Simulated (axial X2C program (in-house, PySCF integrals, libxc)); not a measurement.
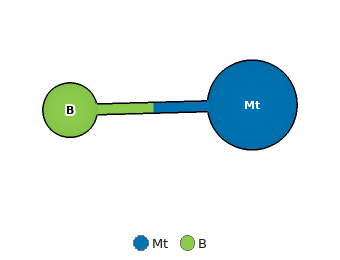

Figure 1. The molecule at the reference distance of 1.953 Å.

**Relativistic diatomic calculation for MtB**

MtB, single determinant with Ω = 4. Level asked for: HF, two-component X2C with atomic mean-field Coulomb and Gaunt terms, Mt dyall-cv3z, B dyall-v3z (cores contracted) (axial X2C program (in-house, PySCF integrals, libxc)).

The input:
```
{"zs": [109, 5], "q": 0, "bas": ["dyall-cv3z", "dyall-v3z"], "levels": ["PBE0", "HF", "BLYP"], "cc": true, "r0": 2.14, "thr": -2.0, "nmax": 90, "npts": 10, "nst": 2, "ntry": 6}
```

The line is the task of a batch: nuclear charges, charge, bases, the levels to run, a first guess of the distance and further settings. This report covers HF with spin-orbit coupling. The log is that of the reference distance 1.953 Å.

The run was one of a batch that the task file lists, launched with:
```bash
python <driver script> task.json out
```

Output:
```
two-component X2C + atomic mean field  HF
basis functions 263  fitting functions 1206  grid points 5076
iter        total energy     max residual
   1     -43873.880953599     3.40e+00
   2     -43873.931611423     2.35e-02
   3     -43873.933493976     1.21e-01
   4     -43873.934684167     7.50e-02
   5     -43873.935277775     7.30e-03
   6     -43873.935804596     5.92e-02
   7     -43873.936120405     3.73e-02
   8     -43873.936710129     1.43e-02
   9     -43873.937575524     6.75e-02
  10     -43873.938594611     1.12e-01
  11     -43873.939810444     8.71e-02
  12     -43873.940928466     2.91e-03
  13     -43873.941219544     2.76e-02
  14     -43873.941483057     2.92e-02
  15     -43873.941633579     7.58e-03
  16     -43873.941743415     9.88e-03
  17     -43873.941835144     1.52e-02
  18     -43873.941920798     1.06e-02
  19     -43873.942018683     1.22e-03
  20     -43873.942138409     1.04e-02
  21     -43873.942337717     2.07e-02
  22     -43873.942701172     3.03e-02
  23     -43873.943225658     3.43e-02
  24     -43873.944262583     2.10e-02
  25     -43873.945170667     1.39e-02
  26     -43873.945940951     3.51e-02
  27     -43873.946536781     2.55e-02
  28     -43873.946898917     7.11e-03
  29     -43873.947117011     7.11e-03
  30     -43873.947176144     8.91e-03
  31     -43873.947205296     1.03e-03
  32     -43873.947219047     2.02e-03
  33     -43873.947226682     3.09e-03
  34     -43873.947230691     6.77e-04
  35     -43873.947232583     6.70e-04
  36     -43873.947233180     5.99e-04
  37     -43873.947233294     1.73e-04
  38     -43873.947233322     1.04e-04
  39     -43873.947233331     6.34e-05
  40     -43873.947233335     1.28e-05
  41     -43873.947233337     2.63e-05
  42     -43873.947233338     1.94e-05
  43     -43873.947233339     4.51e-06
  44     -43873.947233339     4.11e-06
  45     -43873.947233339     3.45e-06
  46     -43873.947233339     8.78e-07
converged
one-electron -59308.49457649  Coulomb 16014.52386999  exact exchange -671.19249095  xc functional 0.00000000  nuclear repulsion 147.67105988  atomic mean-field constant -56.45509577
```

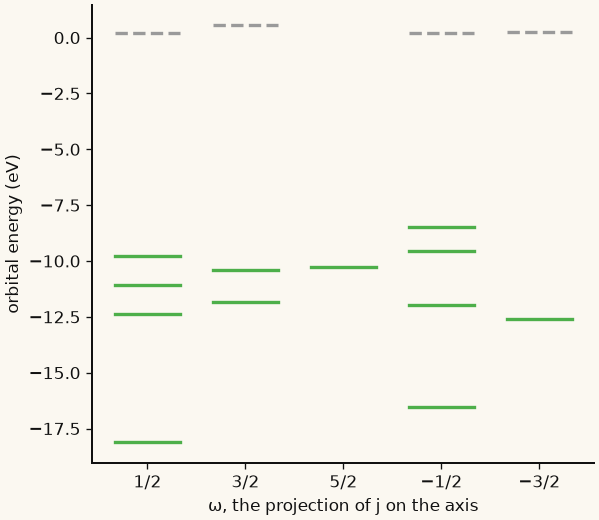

Figure 2. Orbital energies near the frontier at 1.95 Å, filled (solid) and empty (dashed). The highest filled spinor (−1/2; 36 % Mt p, 29 % B p) lies at −8.48 eV, the lowest empty one (−1/2; 50 % Mt p, 37 % B p) at 0.21 eV.

Outcome:

```
   quantity                                                                 value
    outcome                           not converged in a step after the SCF shown
   hardware  1 thread of Arm Neoverse V1, 24 GiB of memory available, shared host
  wall time                                                                  21 s
peak memory                                                               0.8 GiB
```

Diagnosis:

The SCF whose log is shown converged, but a later step did not. The run therefore gave no full result. Hartree–Fock lacks correlation, so it usually binds too weakly.
